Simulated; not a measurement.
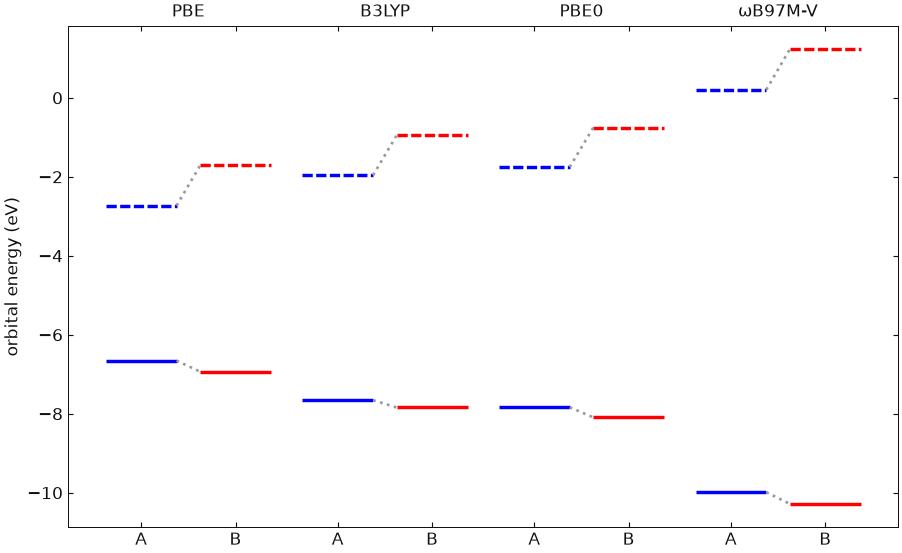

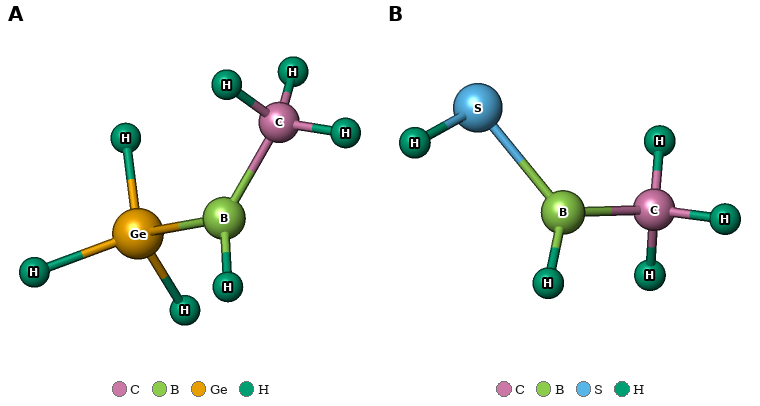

One change: A, CH₇BGe (SMILES C[BH][GeH3]), becomes B, CH₅BS (SMILES CBS). GeH₃ on B is replaced by SH. HOMO (solid) and LUMO (dashed) computed in def2-TZVPP at PBE0-D4/def2-TZVP geometries, both minima by their frequencies, gas phase. Empty levels above zero depend strongly on the basis.

Question: What does the change do to HOMO and LUMO?

Answer: PBE: the HOMO falls by 0.28 eV, the LUMO rises by 1.02 eV, and the separation goes from 3.93 to 5.22 eV. B3LYP: the HOMO falls by 0.18 eV, the LUMO rises by 1.01 eV, and the separation goes from 5.70 to 6.90 eV. PBE0: the HOMO falls by 0.26 eV, the LUMO rises by 1.00 eV, and the separation goes from 6.08 to 7.34 eV. ωB97M-V: the HOMO falls by 0.30 eV, the LUMO rises by 1.03 eV, and the separation goes from 10.19 to 11.52 eV.

Question: Do the functionals agree on the effect?

Answer: They agree on the direction for both levels; the HOMO shift lies between −0.30 and −0.18 eV and the LUMO shift between 1.00 and 1.03 eV, while the separations themselves differ by up to 6.3 eV between functionals.
